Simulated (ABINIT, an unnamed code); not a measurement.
Consider HfPb, space group Pm-3m.

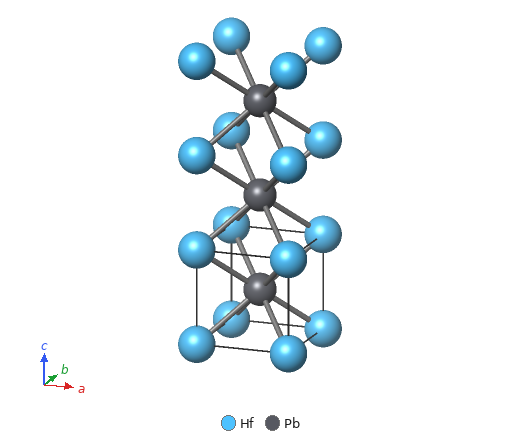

The structure (hafnium blue, lead dark grey). 1×1×3 cells are drawn. Some periodic images of atoms are drawn too.

```xyz
2
Lattice="3.5338 0.0000 0.0000 0.0000 3.5338 0.0000 0.0000 0.0000 3.5338" Properties=species:S:1:pos:R:3 pbc="T T T"
Hf    0.0000    0.0000    0.0000
Pb    1.7669    1.7669    1.7669
```

Computed with ABINIT 10.8.3: DFT LDA, scalar-relativistic, plane waves, JTH PAW pseudopotentials. Settings: cutoff 18 Ha, 8×8×8 k-mesh, nonlocal form spherical harmonics, Gaussian occupations, smearing width 0.01 Ha, acoustic sum rule “1”, chneut 1.

No LO-TO term; unit eigenvectors of the mass-weighted matrix, from anaddb's displacements.

The structure was built from a prototype and need not be the compound's stable phase.

Question: What does the calculation give for the vibrational modes at Γ?

2 atoms give 6 modes, of which three are translations at zero and 3 are optical. In the optical mode the centre of mass rests, so Hf takes the share M(Pb)/(M(Hf) + M(Pb)) = 54 % of the kinetic energy. The highest mode in this list at Γ, 122.9 cm⁻¹, has its largest share on Hf (54 % of the kinetic energy).

The modes at Γ (shares of kinetic energy by element, %):

| mode | frequency (cm⁻¹) | symmetry | Hf % | Pb % |
| --- | --- | --- | --- | --- |
| 1 | 0.0 | acoustic | 46 | 54 |
| 2 | 0.0 | acoustic | 46 | 54 |
| 3 | 0.0 | acoustic | 46 | 54 |
| 4 | 122.9 | T1u | 54 | 46 |
| 5 | 122.9 | T1u | 54 | 46 |
| 6 | 122.9 | T1u | 54 | 46 |

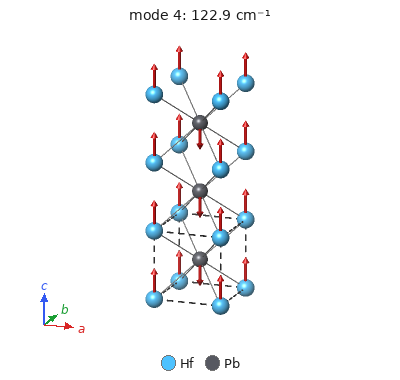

Displacement patterns of mode 4 at Γ; arrows are exaggerated. 1×1×3 cells are drawn.

Wall times in the study that this comes from, which may hold more runs than are used here (ABINIT, LDA, HfPb, 2 atoms, k-mesh 8×8×8, cutoff 18 Ha), on shared hosts:

| run | hardware | wall time |
| --- | --- | --- |
| single point | 4 MPI ranks of AMD EPYC 7R32 (Zen 2) | 16 s |
| zone-centre linear response | 4 MPI ranks of AMD EPYC 7R32 (Zen 2) | 56 s |
| zone-centre analysis | 1 thread of AMD EPYC 7R32 (Zen 2) | 0.81 s |

Each time is that of one step. Some steps read the files of earlier runs, which need not all be listed here.

[Host names and launcher messages were left out of these logs when they were recorded.]

[Logs are printed without paths, hosts, clocks, repeated set-up lines and the standing remarks that a program may print on its own settings, such as how far it seeks lower states.]

[Hosts, paths, dates, database ids (printed as entryN), source tags and the programs' standing remarks are cut or masked in the printed files.]
